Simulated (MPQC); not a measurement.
**[NH2]− (SMILES [NH2-]): a first try and a second**

Aim: a single-point energy of [NH2]− at SVWN-RPA/def2-TZVPP.

Program for the calculation: MPQC 2.3.1.

7 further runs of the same task are left out: 1 that didn't finish, 6 set aside as unsound or not needed.

### 1 Starting point

[NH2]− has 3 atoms, charge -1, and is taken as a singlet. As SMILES, `[NH2-]`. Geometry: relaxed at PBE0-D4/def2-TZVPD.

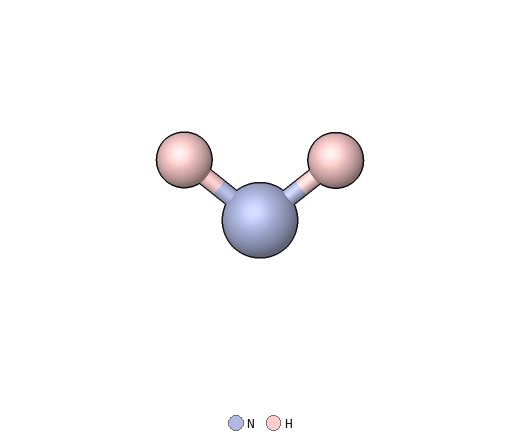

The structure, seen from a chosen angle (nitrogen light blue, hydrogen pink).

### 2 First attempt

The input, run.in:

```
molecule<Molecule>: (
  symmetry = c1
  unit = angstrom
  { atoms geometry } = {
    N  [ 0.342200    -0.203000     0.168700 ]
    H  [ 0.125500     0.801200     0.156000 ]
    H  [ -0.467700    -0.598200    -0.324700 ]
  }
)
basis<GaussianBasisSet>: (
  name = "def2-ZTVPP"
  molecule = $:molecule
  basisdir = "."
  puream = yes
)
mpqc: (
  checkpoint = no
  savestate = no
  restart = no
  do_energy = yes
  do_gradient = no
  optimize = no
  mole<CLKS>: (
    molecule = $:molecule
    basis = $:basis
    total_charge = -1
    memory = 1000000000
    print_evals = yes
    print_npa = yes
    maxiter = 97
    functional<StdDenFunctional>: ( name = "SVWN1RPA" )
    integrator<RadialAngularIntegrator>: ( grid = medium )
    guess_wavefunction<CLHF>: (
      molecule = $:molecule
      total_charge = -1
      memory = 1000000000
      value_accuracy = 1e-3
      basis<GaussianBasisSet>: (
        name = "3-21G"
        molecule = $:molecule
      )
    )
  )
)
```

Run with:

```console
$ mpqc run.in > run.out
```

Output:

```text
MPQC: Massively Parallel Quantum Chemistry
                                   Version 2.3.1

  Using IntegralV3 by default for molecular integrals evaluation

  GaussianBasisSet::count_shells_ couldn't find ":basis:nitrogen:def2-ZTVPP":
  PrefixKeyVal: error: "The keyword was not found."
    prefix:
      "basis"
    keyval:
    ParsedKeyVal: error: "The keyword was not found."
ERROR: EXCEPTION RAISED:
GaussianBasisSet::count_shells_ -- couldn't find the basis set
terminate called after throwing an instance of 'std::runtime_error'
```

It took 0.1 s on 1 thread of Arm Neoverse N1, shared host.

### 3 Reading the log

The program refused the input.

The log says `GaussianBasisSet::count_shells_ -- couldn't find the basis set`. What is wrong: the input names a basis that the program doesn't know. To mend it: basis set def2-TZVPP in place of def2-ZTVPP.

### 4 The mended input

The input, mol.in:

```
molecule<Molecule>: (
  symmetry = c1
  unit = angstrom
  { atoms geometry } = {
    N  [ 0.342200      -0.203000       0.168700 ]
    H  [ 0.125500       0.801200       0.156000 ]
    H  [ -0.467700      -0.598200      -0.324700 ]
  }
)
basis<GaussianBasisSet>: (
  name = "def2-TZVPP"
  molecule = $:molecule
  basisdir = "."
  puream = yes
)
mpqc: (
  checkpoint = no
  savestate = no
  restart = no
  do_energy = yes
  do_gradient = no
  optimize = no
  mole<CLKS>: (
    molecule = $:molecule
    basis = $:basis
    total_charge = -1
    memory = 1000000000
    print_evals = yes
    print_npa = yes
    maxiter = 60
    functional<StdDenFunctional>: ( name = "SVWN1RPA" )
    integrator<RadialAngularIntegrator>: ( grid = medium )
    guess_wavefunction<CLHF>: (
      molecule = $:molecule
      total_charge = -1
      memory = 1000000000
      value_accuracy = 1e-3
      basis<GaussianBasisSet>: (
        name = "3-21G"
        molecule = $:molecule
      )
    )
  )
)
```

The basis set def2-TZVPP is read from a file made from the Basis Set Exchange's data (not shown).

Run with:

```console
$ mpqc mol.in > mol.out
```

Output:

```text
MPQC: Massively Parallel Quantum Chemistry
[...]
      CLSCF::init: total charge = -1
[...]
      nbasis = 13
[...]
      iter     1 energy =  -53.7587817286 delta = 3.01753e-01
[...]
  Integrated electron density error = -0.000066977398
  iter     1 energy =  -55.4468927030 delta = 6.02286e-02
  Integrated electron density error = 0.000008867704
  iter     2 energy =  -55.6079896128 delta = 5.50137e-02
[...]
  Integrated electron density error = -0.000004859172
  iter     6 energy =  -55.6298074678 delta = 5.20572e-04
  Integrated electron density error = -0.000004825232
  iter     7 energy =  -55.6298157453 delta = 1.05765e-04
  Integrated electron density error = -0.000004822326
  iter     8 energy =  -55.6298158606 delta = 3.22468e-05
  Integrated electron density error = -0.000004823911
  iter     9 energy =  -55.6298158896 delta = 1.00628e-05
[...]
  LUMO is     6   A =   0.232325
  total scf energy =  -55.6298158896
Value of the MolecularEnergy:  -55.6298158896
[...]
        symmetry = c1
[...]
```

Run time: 3 s. Hardware: 1 thread of Arm Neoverse N1, shared host.

### 5 Outcome

At SVWN-RPA/def2-TZVPP:

| quantity | value |
| --- | --- |
| total energy | -55.62982 Eh |
| HOMO energy | 3.46 eV |
| LUMO energy | 6.32 eV |
| HOMO–LUMO gap (to an unbound level, set by the basis) | 2.86 eV |

The HOMO lies at positive energy, 3.46 eV; only total energies tell whether the electron is bound.
